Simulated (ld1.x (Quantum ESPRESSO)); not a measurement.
Run report: Tl, pseudopotential generation

Thallium (Tl, Z = 81), core [Kr] 4d10 4f14, reference valence 5s2 5p6 5d10 6s1.75 6p1.25, valence charge 21. Computed at this level: PAW potential, Wu–Cohen, scalar-relativistic, made with ld1.x (Quantum ESPRESSO) 7.5.

### Results in brief

- outcome: generated, but the overlap operator is not positive, so unusable
- configuration tests: test run stopped at test 4 of 7 (negative rho)
- lowest eigenvalue of the overlap operator S in a Bessel basis (separate test): -2.1 (d channel); it is negative, so in a basis up to 400 Ry S is not positive definite
- density cutoff estimated by the generator: 255 Ry
- largest excitation error among the tests solved: +17 meV (all-electron minus pseudo) for 5s2 5p6 5d10 6s1 6p0
- range over which the phases arctan(r u′/u) at the test radius agree within 0.05 rad (a looser test near the poles than one of phase shifts): s: up to about 2.7 Ry; p: up to about 3.4 Ry; d: not judged
- hardware: 1 CPU thread, shared host
- wall time: 1.4 s

### Remarks

The p and d channels couldn't be tested for ghost states or cutoffs, since the overlap operator isn't positive definite there.

### Input
```
 &input
   title='Tl', zed=81., rel=1, dft='WC', iswitch=3,
   config='[Xe] 4f14 5d10 6s1.75 6p1.25',
   nld=3, rlderiv=2.55, eminld=-12.0, emaxld=5.0, deld=0.04
 /
 &inputp
   pseudotype=3, lpaw=.true., tm=.true., lloc=-1, rcloc=1.70,
   nlcc=.false.,
   which_augfun='PSQ', rmatch_augfun_nc=.true.,
   file_pseudopw='Tl.UPF', file_wfcaegen='ae.wfc', file_wfcncgen='nc.wfc', file_beta='beta', file_chi='chi', file_wfcusgen='us.wfc'
 /
6
5S  1  0   2.00   0.00  1.70  1.85  0.0
6S  2  0   1.75   0.00  1.70  1.85  0.0
5P  2  1   6.00   0.00  1.30  1.55  0.0
6P  3  1   1.25   0.00  1.30  1.55  0.0
5D  3  2  10.00   0.00  2.20  2.35  0.0
5D  3  2   0.00   0.40  2.20  2.35  0.0
 &test
   configts(1)='5s2 5p6 5d10 6s1.75 6p1.25'
 /
```

### Input of the test run
```
 &input
   title='Tl', zed=81., rel=1, dft='WC', iswitch=2,
   config='[Xe] 4f14 5d10 6s1.75 6p1.25'
 /
 &test
   file_pseudo='Tl.UPF', nconf=8,
   configts(1)='5s2 5p6 5d10 6s1.75 6p1.25',
   configts(2)='5s2 5p6 5d10 6s2 6p1',
   configts(3)='5s2 5p6 5d10 6s2 6p0',
   configts(4)='5s2 5p6 5d10 6s1 6p0',
   configts(5)='5s1 5p6 5d10 6s2 6p1',
   configts(6)='5s2 5p6 5d9 6s0 6p0',
   configts(7)='5s2 5p6 5d10 6s1 6p2',
   configts(8)='5s2 5p6 5d10 6s1 6p1'
 /
```

Command:
```bash
ld1.x < Tl.in > Tl.out
```

### The program's output
```
     Program LD1 v.7.5
     --------------------------- All-electron run ----------------------------

     Tl
     scalar relativistic calculation

     atomic number is 81.00
     dft =WC   lsd =0 sic =0 latt =0  beta=0.20 tr2=1.0E-14
     Exchange-correlation= WC
                           (   1   4  11   4   0   0   0)
     mesh =1281 r(mesh) = 100.03807 a.u. xmin = -7.00 dx = 0.01250
     1 Ry =  13.60569312 eV, c = 137.03599908

     n l     nl                  e(Ry)          e(Ha)          e(eV)
     1 0     1S 1( 2.00)     -6293.8511     -3146.9255    -85632.2062
     2 0     2S 1( 2.00)     -1120.6112      -560.3056    -15246.6919
     2 1     2P 1( 6.00)      -963.7553      -481.8777    -13112.5590
     3 0     3S 1( 2.00)      -267.4978      -133.7489     -3639.4931
     3 1     3P 1( 6.00)      -222.3630      -111.1815     -3025.4027
     4 0     4S 1( 2.00)       -59.7181       -29.8590      -812.5055
     4 1     4P 1( 6.00)       -44.9254       -22.4627      -611.2410
     3 2     3D 1(10.00)      -175.6210       -87.8105     -2389.4451
     5 0     5S 1( 2.00)        -9.6680        -4.8340      -131.5397
     5 1     5P 1( 6.00)        -5.6287        -2.8143       -76.5817
     4 2     4D 1(10.00)       -27.5962       -13.7981      -375.4661
     4 3     4F 1(14.00)        -8.4204        -4.2102      -114.5650
     5 2     5D 1(10.00)        -1.1706        -0.5853       -15.9270
     6 0     6S 1( 1.75)        -0.7302        -0.3651        -9.9353
     6 1     6P 1( 1.25)        -0.1877        -0.0938        -2.5535

     final scf error:  8.8E-15 reached in  25 iterations

     Etot =  -40489.140532 Ry,  -20244.570266 Ha, -550882.820896 eV

     Ekin =   45619.425626 Ry,   22809.712813 Ha,  620683.905518 eV
     Encl = -100993.415936 Ry,  -50496.707968 Ha,-1374085.424674 eV
     Eh   =   15638.802414 Ry,    7819.401207 Ha,  212776.746458 eV
     Exc  =    -753.952636 Ry,    -376.976318 Ha,  -10258.048198 eV

     normalization and overlap integrals

     s(1S/1S) =  1.000000  <r> =   0.0163  <r2> =    0.0004  r(max) =   0.0100
     s(2S/2S) =  1.000000  <r> =   0.0687  <r2> =    0.0056  r(max) =   0.0582
     s(2P/2P) =  1.000000  <r> =   0.0623  <r2> =    0.0048  r(max) =   0.0482
     s(3S/3S) =  1.000000  <r> =   0.1776  <r2> =    0.0361  r(max) =   0.1642
     s(3P/3P) =  1.000000  <r> =   0.1793  <r2> =    0.0373  r(max) =   0.1642
     s(4S/4S) =  1.000000  <r> =   0.3916  <r2> =    0.1731  r(max) =   0.3699
     s(4P/4P) =  1.000000  <r> =   0.4176  <r2> =    0.1982  r(max) =   0.3889
     s(3D/3D) =  1.000000  <r> =   0.1624  <r2> =    0.0309  r(max) =   0.1327
     s(5S/5S) =  1.000000  <r> =   0.8765  <r2> =    0.8614  r(max) =   0.8030
     s(5P/5P) =  1.000000  <r> =   1.0071  <r2> =    1.1458  r(max) =   0.8986
     s(4D/4D) =  1.000000  <r> =   0.4398  <r2> =    0.2233  r(max) =   0.3938
     s(4F/4F) =  1.000000  <r> =   0.4677  <r2> =    0.2629  r(max) =   0.3563
     s(5D/5D) =  1.000000  <r> =   1.3892  <r2> =    2.2712  r(max) =   1.1113
     s(6S/6S) =  1.000000  <r> =   2.4578  <r2> =    6.8894  r(max) =   2.0762
     s(6P/6P) =  1.000000  <r> =   3.7171  <r2> =   16.3491  r(max) =   2.8736

     ------------------------ End of All-electron run ------------------------

     --------------------- Generating PAW atomic setup --------------------

      Generating local potential from pseudized AE potential:
      Matching radius rcloc =   1.7000

      Local pseudo, rcloc= 1.700 Estimated cut-off energy=     8.76 Ry

      Computing core charge for PAW:

       r > 0.69 : true rho core
       r < 0.69 : rho core = a sin(br)/r    a=  65.42  b=   3.88

      Integrated core pseudo-charge :  15.28
      Wfc-us  5S rcutus= 1.832  Estimated cut-off energy=    17.76 Ry
      Wfc-us  6S rcutus= 1.832  Estimated cut-off energy=    12.48 Ry
      Wfc-us  5P rcutus= 1.538  Estimated cut-off energy=    36.24 Ry
      Wfc-us  6P rcutus= 1.538  Estimated cut-off energy=    66.17 Ry
      Wfc-us  5D rcutus= 2.353  Estimated cut-off energy=    21.86 Ry
      Wfc-us  5D rcutus= 2.353  Estimated cut-off energy=    38.62 Ry

     Required augmentation: PSQ   radius:    2.350000

     Q pseudized with Bessel functions
     Expected ecutrho=     255.3902 due to l1=  1   l2=  2

     Estimated PAW energy =-1059.787568 Ryd

     The PAW screened D coefficients
    -2.29028    -1.93861     0.00000     0.00000     0.00000     0.00000
    -1.93861     0.60784     0.00000     0.00000     0.00000     0.00000
     0.00000     0.00000    -0.87236     0.52863     0.00000     0.00000
     0.00000     0.00000     0.52863     0.02518     0.00000     0.00000
     0.00000     0.00000     0.00000     0.00000    -1.03168     0.07582
     0.00000     0.00000     0.00000     0.00000     0.07582    -1.43600

     The PAW descreened D coefficients (US)
     5.09584     2.44739     0.00000     0.00000     0.00000     0.00000
     2.44739     1.76479     0.00000     0.00000     0.00000     0.00000
     0.00000     0.00000    -0.06606    -1.17465     0.00000     0.00000
     0.00000     0.00000    -1.17465    -1.37062     0.00000     0.00000
     0.00000     0.00000     0.00000     0.00000     7.68167     0.43125
     0.00000     0.00000     0.00000     0.00000     0.43125   -14.80779

     ------------------- End of pseudopotential generation -------------------

     --------------------------- All-electron run ----------------------------

     Tl
     scalar relativistic calculation

     atomic number is 81.00
     dft = SLA  PW   WCX  PBC   lsd =0 sic =0 latt =0  beta=0.20 tr2=1.0E-14
     Exchange-correlation=  SLA  PW   WCX  PBC
                           (   1   4  11   4   0   0   0)
     mesh =1281 r(mesh) = 100.03807 a.u. xmin = -7.00 dx = 0.01250
     1 Ry =  13.60569312 eV, c = 137.03599908

     n l     nl                  e(Ry)          e(Ha)          e(eV)
     1 0     1S 1( 2.00)     -6293.8511     -3146.9255    -85632.2062
     2 0     2S 1( 2.00)     -1120.6112      -560.3056    -15246.6919
     2 1     2P 1( 6.00)      -963.7553      -481.8777    -13112.5590
     3 0     3S 1( 2.00)      -267.4978      -133.7489     -3639.4931
     3 1     3P 1( 6.00)      -222.3630      -111.1815     -3025.4027
     4 0     4S 1( 2.00)       -59.7181       -29.8590      -812.5055
     4 1     4P 1( 6.00)       -44.9254       -22.4627      -611.2410
     3 2     3D 1(10.00)      -175.6210       -87.8105     -2389.4451
     5 0     5S 1( 2.00)        -9.6680        -4.8340      -131.5397
     5 1     5P 1( 6.00)        -5.6287        -2.8143       -76.5817
     4 2     4D 1(10.00)       -27.5962       -13.7981      -375.4661
     4 3     4F 1(14.00)        -8.4204        -4.2102      -114.5650
     5 2     5D 1(10.00)        -1.1706        -0.5853       -15.9270
     6 0     6S 1( 1.75)        -0.7302        -0.3651        -9.9353
     6 1     6P 1( 1.25)        -0.1877        -0.0938        -2.5535

     final scf error:  8.8E-15 reached in  25 iterations

     Etot =  -40489.140532 Ry,  -20244.570266 Ha, -550882.820896 eV

     Ekin =   45619.425626 Ry,   22809.712813 Ha,  620683.905518 eV
     Encl = -100993.415936 Ry,  -50496.707968 Ha,-1374085.424674 eV
     Eh   =   15638.802414 Ry,    7819.401207 Ha,  212776.746458 eV
     Exc  =    -753.952636 Ry,    -376.976318 Ha,  -10258.048198 eV

     normalization and overlap integrals

     s(1S/1S) =  1.000000  <r> =   0.0163  <r2> =    0.0004  r(max) =   0.0100
     s(2S/2S) =  1.000000  <r> =   0.0687  <r2> =    0.0056  r(max) =   0.0582
     s(2P/2P) =  1.000000  <r> =   0.0623  <r2> =    0.0048  r(max) =   0.0482
     s(3S/3S) =  1.000000  <r> =   0.1776  <r2> =    0.0361  r(max) =   0.1642
     s(3P/3P) =  1.000000  <r> =   0.1793  <r2> =    0.0373  r(max) =   0.1642
     s(4S/4S) =  1.000000  <r> =   0.3916  <r2> =    0.1731  r(max) =   0.3699
     s(4P/4P) =  1.000000  <r> =   0.4176  <r2> =    0.1982  r(max) =   0.3889
     s(3D/3D) =  1.000000  <r> =   0.1624  <r2> =    0.0309  r(max) =   0.1327
     s(5S/5S) =  1.000000  <r> =   0.8765  <r2> =    0.8614  r(max) =   0.8030
     s(5P/5P) =  1.000000  <r> =   1.0071  <r2> =    1.1458  r(max) =   0.8986
     s(4D/4D) =  1.000000  <r> =   0.4398  <r2> =    0.2233  r(max) =   0.3938
     s(4F/4F) =  1.000000  <r> =   0.4677  <r2> =    0.2629  r(max) =   0.3563
     s(5D/5D) =  1.000000  <r> =   1.3892  <r2> =    2.2712  r(max) =   1.1113
     s(6S/6S) =  1.000000  <r> =   2.4578  <r2> =    6.8894  r(max) =   2.0762
     s(6P/6P) =  1.000000  <r> =   3.7171  <r2> =   16.3491  r(max) =   2.8736

     ------------------------ End of All-electron run ------------------------

     Computing logarithmic derivative in   2.55185
     Computing logarithmic derivative in   2.55185
     Computing the partial wave expansion
     R is outside the sphere for l=    0 j= 0.00
     R is outside the sphere for l=    0 j= 0.00
     R is outside the sphere for l=    1 j= 0.00
     R is outside the sphere for l=    1 j= 0.00
     R is outside the sphere for l=    2 j= 0.00
     R is outside the sphere for l=    2 j= 0.00

     ---------------------- Testing the pseudopotential ----------------------

     Tl
     scalar relativistic calculation

     atomic number is 81.00   valence charge is 21.00
     dft = SLA  PW   WCX  PBC   lsd =0 sic =0 latt =0  beta=0.20 tr2=1.0E-14
     mesh =1281 r(mesh) = 100.03807 xmin = -7.00 dx = 0.01250

     n l     nl             e AE (Ry)        e PS (Ry)    De AE-PS (Ry)
     1 0     5S   1( 2.00)       -9.66799       -9.66786       -0.00013
     2 1     5P   1( 6.00)       -5.62865       -5.62855       -0.00010
     3 2     5D   1(10.00)       -1.17062       -1.17055       -0.00006
     2 0     6S   1( 1.75)       -0.73023       -0.73022       -0.00001
     3 1     6P   1( 1.25)       -0.18768       -0.18767       -0.00001

     eps = 6.5E-15  iter =  6

     Etot =  -40489.140532 Ry,  -20244.570266 Ha, -550882.820896 eV
     Etotps = -1059.787549 Ry,    -529.893774 Ha,  -14419.144167 eV

     Ekin =     568.705239 Ry,     284.352619 Ha,    7737.628957 eV
     Encl =   -1164.631644 Ry,    -582.315822 Ha,  -15845.620754 eV
     Ehrt =     290.091851 Ry,     145.045926 Ha,    3946.900706 eV
     Ecxc =    -753.952995 Ry,    -376.976497 Ha,  -10258.053076 eV

     ---------------------- End of pseudopotential test ----------------------
```

### Output of the test run (extracts)
```
     ---------------------- Testing the pseudopotential ----------------------

     Tl
     scalar relativistic calculation

     atomic number is 81.00   valence charge is 21.00
     dft =SLA  PW   WCX  PBC   lsd =0 sic =0 latt =0  beta=0.20 tr2=1.0E-14
     mesh =1281 r(mesh) = 100.03807 xmin = -7.00 dx = 0.01250

     n l     nl             e AE (Ry)        e PS (Ry)    De AE-PS (Ry)
     1 0     5S   1( 2.00)       -9.66799       -9.66786       -0.00013
     2 1     5P   1( 6.00)       -5.62865       -5.62855       -0.00010
     3 2     5D   1(10.00)       -1.17062       -1.17055       -0.00006
     2 0     6S   1( 1.75)       -0.73023       -0.73022       -0.00001
     3 1     6P   1( 1.25)       -0.18768       -0.18767       -0.00001

     eps = 6.5E-15  iter =  6

     Etot =  -40489.140532 Ry,  -20244.570266 Ha, -550882.820896 eV
     Etotps = -1059.787549 Ry,    -529.893774 Ha,  -14419.144167 eV

     Ekin =     568.705239 Ry,     284.352619 Ha,    7737.628957 eV
     Encl =   -1164.631644 Ry,    -582.315822 Ha,  -15845.620754 eV
     Ehrt =     290.091851 Ry,     145.045926 Ha,    3946.900706 eV
     Ecxc =    -753.952995 Ry,    -376.976497 Ha,  -10258.053076 eV

     ---------------------- End of pseudopotential test ----------------------

     ---------------------- Testing the pseudopotential ----------------------

     Tl
     scalar relativistic calculation

     atomic number is 81.00   valence charge is 21.00
     dft =SLA  PW   WCX  PBC   lsd =0 sic =0 latt =0  beta=0.20 tr2=1.0E-14
     mesh =1281 r(mesh) = 100.03807 xmin = -7.00 dx = 0.01250

     n l     nl             e AE (Ry)        e PS (Ry)    De AE-PS (Ry)
     1 0     5S   1( 2.00)       -9.63082       -9.63289        0.00208
     2 1     5P   1( 6.00)       -5.59144       -5.59303        0.00159
     3 2     5D   1(10.00)       -1.13553       -1.13652        0.00099
     2 0     6S   1( 2.00)       -0.70582       -0.70609        0.00026
     3 1     6P   1( 1.00)       -0.17106       -0.17106        0.00000

     eps = 7.9E-15  iter = 15

     Etot =  -40489.275171 Ry,  -20244.637585 Ha, -550884.652745 eV
     Etotps = -1059.922269 Ry,    -529.961134 Ha,  -14420.977123 eV
     dEtot_ae =      -0.134638 Ry
     dEtot_ps =      -0.134720 Ry,   Delta E=       0.000081 Ry

     Ekin =     568.789190 Ry,     284.394595 Ha,    7738.771169 eV
     Encl =   -1165.508490 Ry,    -582.754245 Ha,  -15857.550844 eV
     Ehrt =     290.791213 Ry,     145.395606 Ha,    3956.416002 eV
     Ecxc =    -753.994181 Ry,    -376.997091 Ha,  -10258.613450 eV

     ---------------------- End of pseudopotential test ----------------------

     ---------------------- Testing the pseudopotential ----------------------

     Tl
     scalar relativistic calculation

     atomic number is 81.00   valence charge is 21.00
     dft =SLA  PW   WCX  PBC   lsd =0 sic =0 latt =0  beta=0.20 tr2=1.0E-14
     mesh =1281 r(mesh) = 100.03807 xmin = -7.00 dx = 0.01250

     n l     nl             e AE (Ry)        e PS (Ry)    De AE-PS (Ry)
     1 0     5S   1( 2.00)      -10.17016      -10.16825       -0.00191
     2 1     5P   1( 6.00)       -6.13162       -6.12855       -0.00307
     3 2     5D   1(10.00)       -1.67424       -1.67374       -0.00050
     2 0     6S   1( 2.00)       -1.20511       -1.20484       -0.00027
     3 1     6P   1( 0.00)       -0.59920       -0.59881       -0.00039

     eps = 8.1E-15  iter = 14

     Etot =  -40488.898213 Ry,  -20244.449107 Ha, -550879.523975 eV
     Etotps = -1059.545235 Ry,    -529.772617 Ha,  -14415.847311 eV
     dEtot_ae =       0.242319 Ry
     dEtot_ps =       0.242314 Ry,   Delta E=       0.000005 Ry

     Ekin =     569.152980 Ry,     284.576490 Ha,    7743.720790 eV
     Encl =   -1154.832829 Ry,    -577.416415 Ha,  -15712.301080 eV
     Ehrt =     279.824723 Ry,     139.912362 Ha,    3807.209310 eV
     Ecxc =    -753.690109 Ry,    -376.845054 Ha,  -10254.476330 eV

     ---------------------- End of pseudopotential test ----------------------

     ---------------------- Testing the pseudopotential ----------------------

     Tl
     scalar relativistic calculation

     atomic number is 81.00   valence charge is 21.00
     dft =SLA  PW   WCX  PBC   lsd =0 sic =0 latt =0  beta=0.20 tr2=1.0E-14
     mesh =1281 r(mesh) = 100.03807 xmin = -7.00 dx = 0.01250

     n l     nl             e AE (Ry)        e PS (Ry)    De AE-PS (Ry)
     1 0     5S   1( 2.00)      -10.95089      -10.93377       -0.01711  !
     2 1     5P   1( 6.00)       -6.91274       -6.89519       -0.01755  !
     3 2     5D   1(10.00)       -2.43995       -2.43240       -0.00755  !
     2 0     6S   1( 1.00)       -1.87011       -1.86653       -0.00359
     3 1     6P   1( 0.00)       -1.17313       -1.17067       -0.00246

     eps = 6.3E-15  iter = 16

     Etot =  -40487.364771 Ry,  -20243.682385 Ha, -550858.660426 eV
     Etotps = -1058.013028 Ry,    -529.006514 Ha,  -14395.000585 eV
     dEtot_ae =       1.775762 Ry
     dEtot_ps =       1.774521 Ry,   Delta E=       0.001241 Ry

     Ekin =     568.840861 Ry,     284.420430 Ha,    7739.474191 eV
     Encl =   -1138.633702 Ry,    -569.316851 Ha,  -15491.900727 eV
     Ehrt =     264.936586 Ry,     132.468293 Ha,    3604.645893 eV
     Ecxc =    -753.156774 Ry,    -376.578387 Ha,  -10247.219942 eV

     ---------------------- End of pseudopotential test ----------------------
```

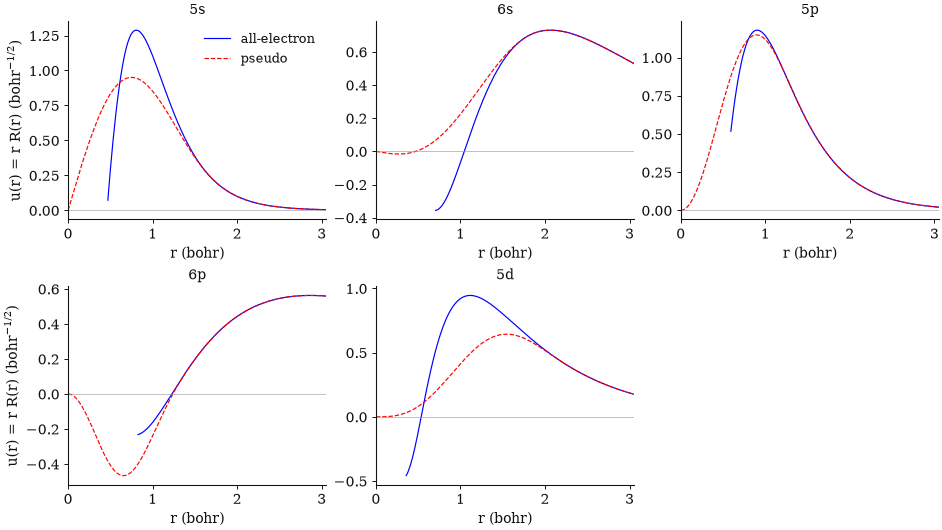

Figure 1. Partial waves u(r) = r R(r), all-electron (solid) and pseudo (dashed). The innermost oscillations of some all-electron curves aren't drawn. Reference configuration 5s2 5p6 5d10 6s1.75 6p1.25.

- Matching radii: 5s at 1.85 bohr; 6s at 1.85 bohr; 5p at 1.55 bohr; 6p at 1.55 bohr; 5d at 2.35 bohr. The curves merge smoothly, so the plot gives these only roughly.
- Nodes of the pseudo-waves: 5s has no node; 6s has a node at about 0.5 bohr; 5p has no node; 6p has a node at about 1.2 bohr; 5d has no node. A node in 6s and 6p is allowed, since a lower shell of the same l is also in the valence. The potential isn't sound: its overlap operator has a negative eigenvalue, -2.1. The p and d channels couldn't be tested for ghost states or cutoffs, since the overlap operator isn't positive definite there.

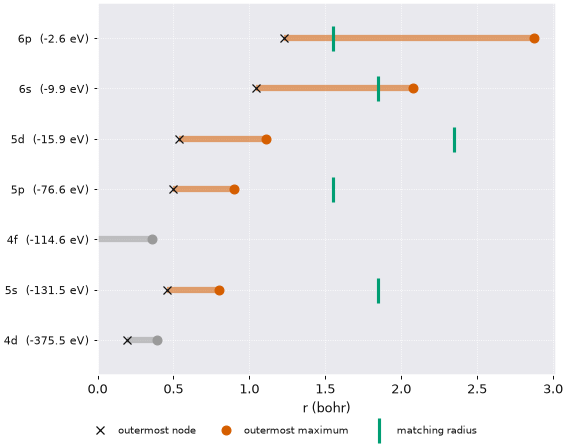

Figure 2. Outer shells of the all-electron reference atom: each bar runs from the outermost node (or the nucleus) to the outermost maximum of u(r); the tick is the radius chosen for the pseudo-wave. Shells without a tick have no pseudo-wave of their own. Levels, nodes and maxima are from ld1.x, scalar-relativistic.

- Radii against the shells: 5s: 1.85 bohr, outside the maximum; 5p: 1.55 bohr, outside the maximum; 5d: 2.35 bohr, outside the maximum; 6s: 1.85 bohr, between node and maximum; 6p: 1.55 bohr, between node and maximum.

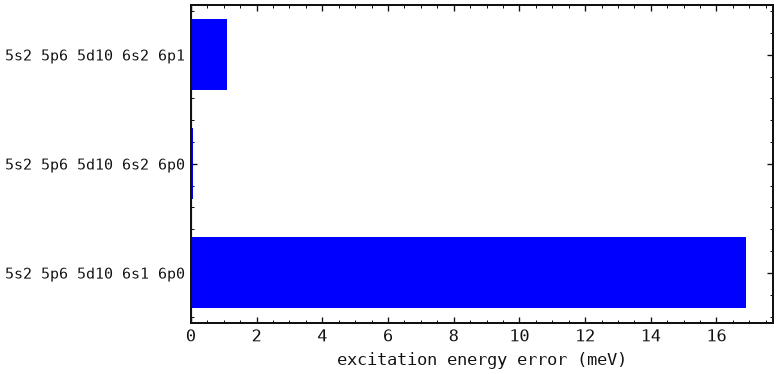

Figure 3. Errors, all-electron minus pseudo, of the energies of valence configurations relative to the unpolarised reference 5s2 5p6 5d10 6s1.75 6p1.25. Not all tests gave a result: test run stopped at test 4 of 7 (negative rho).

- Worst configuration: 5s2 5p6 5d10 6s1 6p0 (charge +2): the error is +17 meV on an all-electron energy of +24.16 eV relative to the reference, or 0.07 %.
- Errors in meV: 5s2 5p6 5d10 6s2 6p1: +1.1; 5s2 5p6 5d10 6s2 6p0: +0.1; 5s2 5p6 5d10 6s1 6p0: +17.
- Configurations within 10 meV and within 50 meV: 2 and 3 of 3.
